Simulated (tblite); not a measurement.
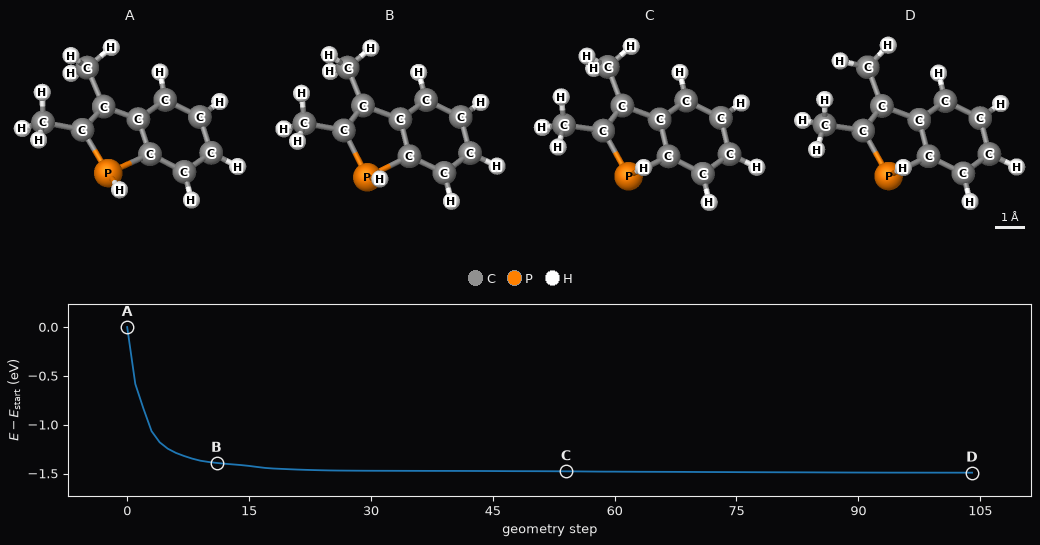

Frames of a relaxation of C₁₀H₁₁P, marked on the history of the run. The picture is a ball-and-stick view, seen from a free direction.

Method: tblite, GFN2-xTB geometry optimisation, gas phase. 

Question: What happens along the run?

Answer: The largest move after the best rigid fit is that of an H atom, 0.79 Å. Largest moves by element: H 0.79 Å, P 0.14 Å, C 0.12 Å. Some distances before and after: C–C 1.337 → 1.453 Å, C–P 1.917 → 1.817 Å, C–C 1.355 → 1.407 Å, C–P 1.778 → 1.826 Å. Bond angles that change, for instance: C–P–H 128.9° → 95.7°, C–P–H 114.4° → 96.2°, H–C–H 116.4° → 108.7°. Groups turn about C–C by about 30°. The energy falls by 1.491 eV in 104 geometry steps. The run took 1 s on 1 thread of Intel(R) Xeon(R) Platinum 8488C (shared host). From step 0 to 11: an H atom moves most (0.41 Å), energy −1.391 eV. From step 11 to 54: an H atom moves most (0.43 Å), energy −0.086 eV. From step 54 to 104: H atoms move most (0.42 Å), energy −0.014 eV.
